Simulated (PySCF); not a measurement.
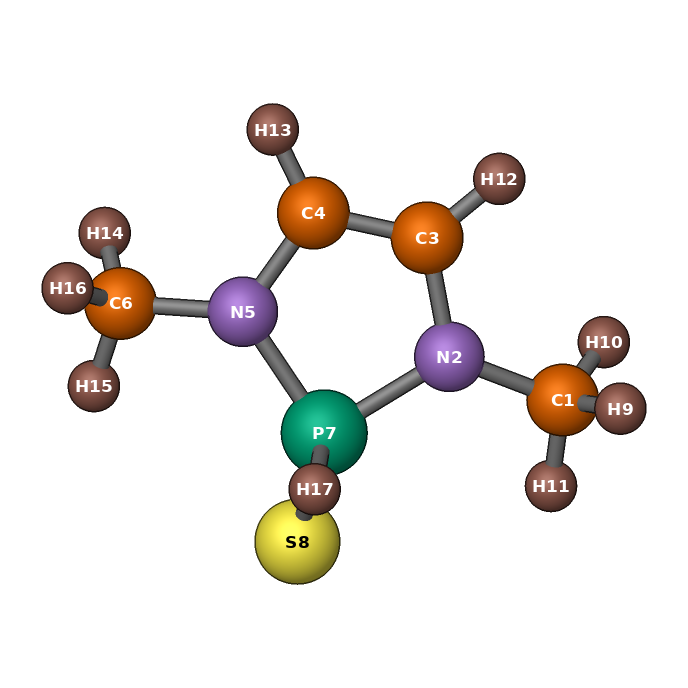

The computed structure is the end point of a GFN2-xTB optimisation. No frequency run is at hand to confirm it as a minimum. Level of theory: GIAO PBE0/pcSseg-1 NMR shielding, non-relativistic, gas phase (PySCF 2.14.0). Principal shieldings σ11 ≤ σ22 ≤ σ33, span Ω = σ33 − σ11, skew κ = 3(σiso − σ22)/Ω.

Give the shielding tensors of the N atoms.

```
  atom    σ11    σ22    σ33   σiso      Ω     κ
N2, N5  139.8  169.3  244.9  184.7  105.1  0.44
```

Shieldings and span in ppm.

The geometry is semi-empirical. Around P such bond lengths and angles can be off by a tenth of an ångström or more and by several degrees, and values that hang on the shape move with them.

Run time: the PBE0/pcSseg-1 NMR shielding run behind this (17 atoms in its input) needed 42 s of wall time on one thread of Arm Neoverse V2, with a peak memory of 0.87 GiB. The host was shared with other jobs, which can slow a run.
